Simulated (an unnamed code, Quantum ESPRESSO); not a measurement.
# The work function of Ba(100), 7 layers, level by level, part 2 of 6

Wanted: work functions and the surface dipole of Ba(100), 7 layers at several levels, with their cost.

Quantum ESPRESSO 7.5; plane-wave DFT, PBE, GBRV ultrasoft pseudopotentials; cross-check by the unnamed code with PAW datasets.

So far. Step 2 (Relaxation with pw.x): The relaxation lowers the energy by 2 meV an atom. On the free atoms the largest force ends at 0.004 eV/Å.

**3. SCF with pw.x**

One self-consistent run gives the Fermi level and the density from which pp.x builds the potential.

scf.in reads:

```
&control
  prefix = 'scf'
  outdir = './out'
  pseudo_dir = './pseudo'
  calculation = 'scf'
  tprnfor = .true.
/
&system
  ibrav = 0
  nat = 7
  ntyp = 1
  ecutwfc = 40
  ecutrho = 200
  occupations = 'smearing'
  smearing = 'mv'
  degauss = 0.02
/
&electrons
  conv_thr = 1e-07
  mixing_beta = 0.4
  electron_maxstep = 120
  mixing_mode = 'local-TF'
/
ATOMIC_SPECIES
  Ba  137.3270  ba_pbe_v1.uspp.F.UPF
CELL_PARAMETERS angstrom
  5.02000000000000 0.00000000000000 0.00000000000000
  0.00000000000000 5.02000000000000 0.00000000000000
  0.00000000000000 0.00000000000000 31.06000000000000
ATOMIC_POSITIONS crystal
  Ba  0.000000000000 0.000000000000 0.256200258400
  Ba  0.500000000000 0.500000000000 0.340741935000
  Ba  0.000000000000 0.000000000000 0.419188667100
  Ba  0.500000000000 0.500000000000 0.500000000000
  Ba  0.000000000000 0.000000000000 0.580811332900
  Ba  0.500000000000 0.500000000000 0.659258065000
  Ba  0.000000000000 0.000000000000 0.743799741600
K_POINTS automatic
  6 6 1 0 0 0
```

Launch:

```sh
$ OMP_NUM_THREADS=1 mpirun -n 4 pw.x -nk 2 -in scf.in > scf.out
```

What it wrote:

```text
[banner, memory and clock lines left out]
Program PWSCF v.7.5 starts
[citation notice left out]

[...]
Message from routine setup:
[...]
bravais-lattice index     =            0
     lattice parameter (alat)  =       9.4864  a.u.
     unit-cell volume          =    5282.0862 (a.u.)^3
     number of atoms/cell      =            7
     number of atomic types    =            1
     number of electrons       =        70.00
     number of Kohn-Sham states=           42
     kinetic-energy cutoff     =      40.0000  Ry
     charge density cutoff     =     200.0000  Ry
     scf convergence threshold =      1.0E-07
     mixing beta               =       0.4000
     number of iterations used =            8  local-TF  mixing
     Exchange-correlation= SLA  PW   PBE  PBE
                           (   1   4   3   4   0   0   0)

[...]
PseudoPot. # 1 for Ba read from file:
     ./pseudo/ba_pbe_v1.uspp.F.UPF
     Pseudo is Ultrasoft + core correction, Zval = 10.0
     Generated by new atomic code, or converted to UPF format
     Using radial grid of  907 points,  7 beta functions with:
                l(1) =   0
                l(2) =   0
                l(3) =   1
                l(4) =   1
                l(5) =   2
                l(6) =   2
                l(7) =   3
     Q(r) pseudized with  6 coefficients,  rinner =    1.700   1.700   1.700
                                                       1.700   1.700   1.700
                                                       1.700

     atomic species   valence    mass     pseudopotential
     Ba               10.00   137.32700     Ba( 1.00)

     16 Sym. Ops., with inversion, found

[...]
number of k points=    10  Marzari-Vanderbilt smearing, width (Ry)=  0.0200
[...]
Dense  grid:   252281 G-vectors     FFT dimensions: (  45,  45, 270)

     Smooth grid:   180245 G-vectors     FFT dimensions: (  40,  40, 240)

     Check: negative core charge=   -0.000001

     Initial potential from superposition of free atoms

     starting charge      69.8950, renormalised to      70.0000

     negative rho (up, down):  6.654E-01 0.000E+00
     Starting wfcs are   91 randomized atomic wfcs

     Self-consistent Calculation

     iteration #  1     ecut=    40.00 Ry     beta= 0.40
     Davidson diagonalization with overlap
     ethr =  1.00E-02,  avg # of iterations =  1.8

     negative rho (up, down):  6.485E-01 0.000E+00

     total energy              =    -491.92562808 Ry
     estimated scf accuracy    <       1.71413751 Ry

     iteration #  2     ecut=    40.00 Ry     beta= 0.40
[...]
negative rho (up, down):  6.007E-01 0.000E+00

[...]
total energy              =    -491.81528221 Ry
     estimated scf accuracy    <       1.11224866 Ry

     iteration #  3     ecut=    40.00 Ry     beta= 0.40
[...]
negative rho (up, down):  6.318E-01 0.000E+00

[...]
total energy              =    -491.87007877 Ry
     estimated scf accuracy    <       0.12796450 Ry

     iteration #  4     ecut=    40.00 Ry     beta= 0.40
[...]
negative rho (up, down):  6.211E-01 0.000E+00

[...]
total energy              =    -491.86849650 Ry
     estimated scf accuracy    <       0.16847607 Ry

     iteration #  5     ecut=    40.00 Ry     beta= 0.40
[...]
negative rho (up, down):  6.202E-01 0.000E+00

[...]
total energy              =    -491.87760032 Ry
     estimated scf accuracy    <       0.02043643 Ry

     iteration #  6     ecut=    40.00 Ry     beta= 0.40
[...]
negative rho (up, down):  6.272E-01 0.000E+00

[...]
total energy              =    -491.87566459 Ry
     estimated scf accuracy    <       0.01435052 Ry

[...]
iteration # 18     ecut=    40.00 Ry     beta= 0.40
[...]
negative rho (up, down):  6.222E-01 0.000E+00

[...]
total energy              =    -491.87490768 Ry
     estimated scf accuracy    <       0.00000209 Ry

     iteration # 19     ecut=    40.00 Ry     beta= 0.40
[...]
negative rho (up, down):  6.222E-01 0.000E+00

[...]
total energy              =    -491.87490811 Ry
     estimated scf accuracy    <       0.00000088 Ry

     iteration # 20     ecut=    40.00 Ry     beta= 0.40
[...]
negative rho (up, down):  6.222E-01 0.000E+00

[...]
total energy              =    -491.87490799 Ry
     estimated scf accuracy    <       0.00000043 Ry

     iteration # 21     ecut=    40.00 Ry     beta= 0.40
[...]
negative rho (up, down):  6.222E-01 0.000E+00

[...]
End of self-consistent calculation

          k = 0.0000 0.0000 0.0000 ( 22659 PWs)   bands (ev):

   -27.1921 -27.1921 -26.4838 -26.4596 -26.4422 -26.4161 -26.4113 -12.3821
   -12.3821 -12.2771 -12.2771 -12.2771 -12.2771 -11.7473 -11.7349 -11.7349
   -11.7268 -11.6743 -11.6643 -11.6643 -11.5755 -11.5755 -11.5644 -11.4856
   -11.4856 -11.4703 -11.4477 -11.4477  -0.2386   0.1038   0.6228   1.2364
     1.7870   1.9148   1.9436   2.0355   2.1393   2.5080   2.9745   3.0740
     3.0772   3.6339

          k = 0.0000 0.1667 0.0000 ( 22653 PWs)   bands (ev):

   -27.1914 -27.1914 -26.4790 -26.4562 -26.4417 -26.4182 -26.4146 -12.3817
   -12.3817 -12.2976 -12.2976 -12.2742 -12.2742 -11.7855 -11.7754 -11.7157
   -11.7154 -11.7058 -11.6518 -11.6331 -11.6110 -11.5746 -11.5224 -11.5099
   -11.4963 -11.4677 -11.4655 -11.4472   0.0099   0.3270   0.8031   1.3631
     1.8710   2.0426   2.0910   2.1093   2.2948   2.5877   2.9340   3.1151
     3.1362   3.4524

[...]
the Fermi energy is     2.3875 ev

!    total energy              =    -491.87490803 Ry
     estimated scf accuracy    <       0.00000002 Ry
     smearing contrib. (-TS)   =       0.00075620 Ry
     internal energy E=F+TS    =    -491.87566423 Ry

     The total energy is F=E-TS. E is the sum of the following terms:
     one-electron contribution =   -1375.43627214 Ry
     hartree contribution      =     693.24955719 Ry
     xc contribution           =    -193.06867479 Ry
     ewald contribution        =     383.37972552 Ry

     convergence has been achieved in  21 iterations

     negative rho (up, down):  6.222E-01 0.000E+00

     Forces acting on atoms (cartesian axes, Ry/au):

     atom    1 type  1   force =     0.00000000    0.00000000    0.00012451
     atom    2 type  1   force =     0.00000000    0.00000000    0.00010764
     atom    3 type  1   force =     0.00000000    0.00000000   -0.00101523
     atom    4 type  1   force =     0.00000000    0.00000000    0.00000000
     atom    5 type  1   force =     0.00000000    0.00000000    0.00101523
     atom    6 type  1   force =     0.00000000    0.00000000   -0.00010764
     atom    7 type  1   force =     0.00000000    0.00000000   -0.00012451

     Total force =     0.001454     Total SCF correction =     0.000382
     SCF correction compared to forces is large: reduce conv_thr to get better values

[...]
```

The run needed 21 iterations to bring the estimated error under 1e-07 Ry; the largest force on any atom, held or free, is 0.03 eV/Å.

**4. Potential by pp.x**

The vacuum level is read from the electrostatic potential (plot_num = 11), averaged over planes.

pot.in reads:

```
&inputpp
  prefix = 'scf'
  outdir = './out'
  filplot = 'pot.dat'
  plot_num = 11
/
```

Launch:

```sh
$ OMP_NUM_THREADS=1 mpirun -n 4 pp.x -in pot.in > pot.out
```

What it wrote:

```text
[banner, memory and clock lines left out]
Program POST-PROC v.7.5 starts

          URL

     ./out/scf.save/

     IMPORTANT: XC functional enforced from input :
     Exchange-correlation= PBE
                           (   1   4   3   4   0   0   0)
     Any further DFT definition will be discarded
     Please, verify this is what you really want

     Check: negative core charge=   -0.000001

     negative rho (up, down):  6.222E-01 0.000E+00

     Calling punch_plot, plot_num =  11
     Writing data to file  pot.dat
     Message from routine chdens:
     namelist plot not found or invalid, exiting
```

Read from the output:

* work function of the upper face: 2.347 eV
* slope of the potential above: 0.005196 eV/Å
* upper vacuum line continued to the top atoms, over the Fermi level: 2.319 eV
* work function of the lower face: 2.347 eV
* slope of the potential below: -0.003667 eV/Å
* lower vacuum line continued to the bottom atoms, over the Fermi level: 2.327 eV

The potential energy, planar mean oscillates, so the rows of the table below give means over windows of 2.53 Å about each position, cut where the curve ends. Its maxima inside the range that stand out by 2 % of the span (Å: eV): 9.3: -0.260, 11.8: -0.845, 14.3: -0.556, 16.8: -0.556, 19.2: -0.845, 21.7: -0.260. Its minima: 7.9: -3.76, 10.6: -3.26, 13.0: -3.38, 15.5: -3.38, 18.1: -3.38, 20.5: -3.26, 23.1: -3.76.

Electrostatic potential energy of an electron; zero at the Fermi level. Table of potential energy, planar mean by z; means over each step:

```
z (Å)  potential energy, planar mean (eV)
 1.26                                2.35
 3.79                                2.32
 6.33                               0.564
 8.86                               -2.08
11.39                               -2.25
13.92                               -2.14
16.45                               -2.14
18.98                               -2.30
21.51                               -1.93
24.04                               -1.02
26.57                                2.25
29.10                                2.35
```

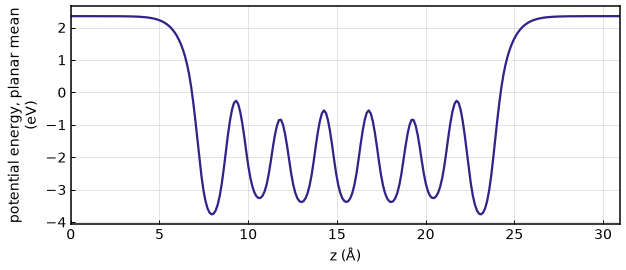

Potential energy, planar mean against z.

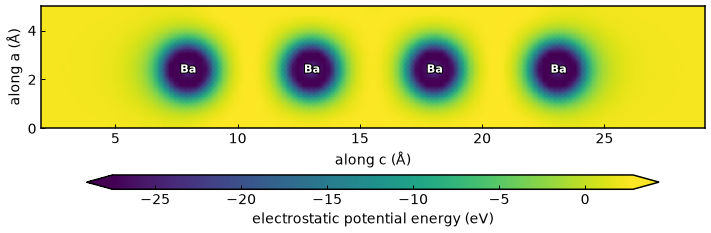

Electrostatic potential energy in the ca plane at fractional y = 0.000, with atoms of Ba within 0.2 Å of it. With pseudopotentials it is smooth inside the atoms' cores, unlike the true potential. The map starts off the cell's origin, so that atoms lie inside it. The far vacuum is left out of the map.

A straight line through the vacuum has a slope of 5 meV/Å; the tail of the density may enter that fit.

**5. Planar and running averages**

average.x takes the planar mean and smooths it over a window of one repeat.

avg.in reads:

```
1
pot.dat
1.0
495
3
4.7432125728
```

Launch:

```sh
$ OMP_NUM_THREADS=1 average.x < avg.in > avg.out
```

What it wrote:

```text
[banner, memory and clock lines left out]
Program AVERAGE v.7.5 starts

          URL

     Reading header from file  pot.dat
     Reading data from file  pot.dat
     Output written to file avg.dat

[...]
```

This step gave:

```
average.x's running mean inside the slab, on the run's own zero                  : 0.2225 eV
mean potential by an exact Fourier window inside the slab, on the run's own zero : 0.2223 eV
```

The potential energy (planar mean) oscillates, so the rows of the table below give means over windows of 2.51 Å about each position, cut where the curve ends. Its maxima inside the range that stand out by 2 % of the span (Å: eV): 9.3: -0.271, 11.8: -0.828, 14.2: -0.562, 16.8: -0.563, 19.3: -0.828, 21.8: -0.260. Its minima: 7.9: -3.75, 10.7: -3.26, 13.0: -3.38, 15.6: -3.38, 18.1: -3.38, 20.5: -3.26, 23.1: -3.76.

Electrostatic potential energy of an electron; zero at the Fermi level; window 2.5100 Å. Table of potential energy by z; means over each step:

```
z (Å)  planar mean (eV)  running mean (eV)
 1.25              2.35               2.35
 3.76              2.32               2.29
 6.27             0.682              0.446
 8.79             -2.09              -2.06
11.29             -2.23              -2.17
13.80             -2.13              -2.15
16.31             -2.13              -2.13
18.82             -2.28              -2.23
21.33             -1.91              -2.01
23.84             -1.41              -1.04
26.35              2.21               2.09
28.86              2.35               2.35
```

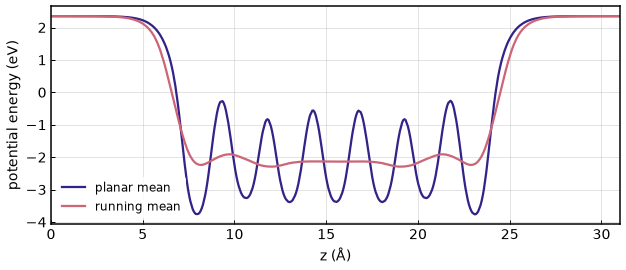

Potential energy, plotted against z.

Where the running mean is not flat inside, average.x's window, rounded to the grid, doesn't match the spacings there.

**6. Valence density**

The density shows how far the electrons spill into the vacuum.

rho.in reads:

```
&inputpp
  prefix = 'scf'
  outdir = './out'
  filplot = 'rho.dat'
  plot_num = 0
/
```

Launch:

```sh
$ OMP_NUM_THREADS=1 mpirun -n 4 pp.x -in rho.in > rho.out
```

What it wrote:

```text
[banner, memory and clock lines left out]
Program POST-PROC v.7.5 starts

          URL

     ./out/scf.save/

     IMPORTANT: XC functional enforced from input :
     Exchange-correlation= PBE
                           (   1   4   3   4   0   0   0)
     Any further DFT definition will be discarded
     Please, verify this is what you really want

     Check: negative core charge=   -0.000001

     negative rho (up, down):  6.222E-01 0.000E+00

     Calling punch_plot, plot_num =   0
     Writing data to file  rho.dat
     Message from routine chdens:
     namelist plot not found or invalid, exiting
```

Read from the output:

```
electrons by integration : 70.00 e
```

The valence density, planar mean oscillates, so the rows of the table below give means over windows of 2.47 Å about each position, cut where the curve ends. Its maxima inside the range that stand out by 2 % of the span (Å: e/Å³): 7.6: 0.205, 8.3: 0.209, 10.2: 0.214, 10.9: 0.214, 12.7: 0.214, 13.3: 0.214, 15.2: 0.213, 15.9: 0.213, 17.7: 0.214, 18.4: 0.214, 20.1: 0.214, 20.8: 0.214, 22.8: 0.209, 23.5: 0.205. Its minima: 7.9: 0.197, 9.2: 0.0644, 10.6: 0.204, 11.8: 0.0790, 13.0: 0.204, 14.3: 0.0721, 15.5: 0.203, 16.8: 0.0721, 18.1: 0.204, 19.2: 0.0790, 20.5: 0.204, 21.9: 0.0644, 23.1: 0.197.

Mean over planes. Table of valence density, planar mean by z; means over each step:

```
z (Å)  valence density, planar mean (e/Å³)
 1.24                               6.4e-6
 3.71                               4.2e-4
 6.17                               0.0358
 8.64                                0.148
11.11                                0.162
13.58                                0.158
16.05                                0.158
18.52                                0.162
20.99                                0.154
23.46                                0.142
25.93                              0.00377
28.40                               7.4e-5
30.87                               1.9e-6
```

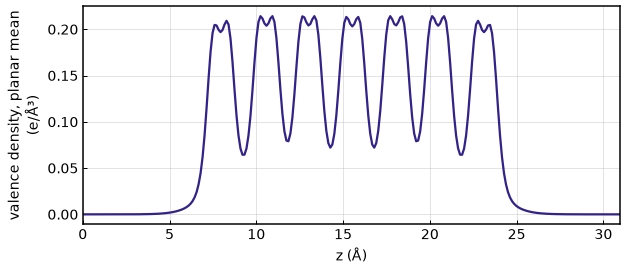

Valence density, planar mean against z.

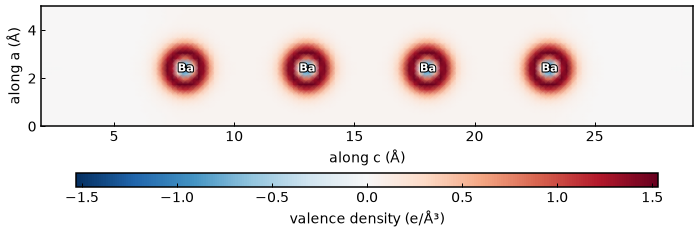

Valence density in the ca plane at fractional y = 0.000, with atoms of Ba within 0.2 Å of it. It is the smooth field of the valence electrons, not physical close to the nuclei. The map starts off the cell's origin, so that atoms lie inside it. The far vacuum is left out of the map.

The density integrates to 70.000 electrons, as the 70 of the input ask.

[end of part 2 of 6]

[Logs are printed without paths, hosts, clocks, repeated set-up lines and the standing remarks that a program may print on its own settings, such as how far it seeks lower states.]

[Hosts, paths, dates, database ids (printed as entryN), source tags and the programs' standing remarks are cut or masked in the printed files.]

[Maps of the electrostatic potential energy from the unnamed code leave out the sawtooth potential of an applied field or a dipole correction, so their vacuum need not be flat; planar profiles and work functions include it.]
